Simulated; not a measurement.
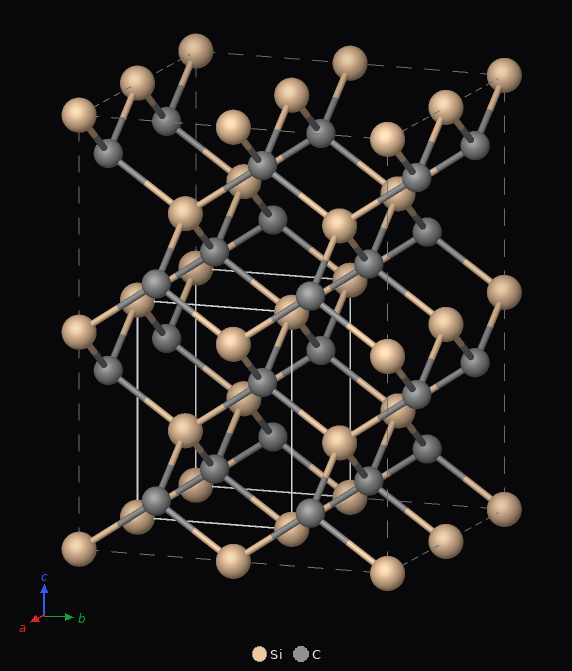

This ball-and-stick model is shown slightly off an axis. Solid lines give the conventional unit cell, repeated here 2×2×2 times.

SiC, space group I-4m2 (No. 119), a = 3.17 Å, b = 3.17 Å, c = 4.27 Å, α = 90.00°, β = 90.00°, γ = 90.00°.

The numbers come from an electronic-structure code, DFT, r2SCAN, plane waves, PAW, using wavefunction cutoff 500 eV, k-points about 0.31 Å⁻¹ apart, no spin polarisation.

### Does it come out as a metal, or with a gap?

A semiconductor at this level, with a gap of 1.23 eV, indirect; the smallest direct gap is 4.94 eV.

### What is the electronic dielectric constant?

ε∞ averages 6.7.

It goes back to a structure type filled with these elements by a generator (whether the compound takes this form wasn't checked). The cell was then strained or its atoms displaced on purpose. It went into a calculation with the program.

Cost: the run behind this (2 atoms in its input) took 27 s of wall time on 2 threads of AMD EPYC 7R13 (Zen 3), with a peak memory of 0.83 GiB. The host was shared with other jobs. The program was a development build.
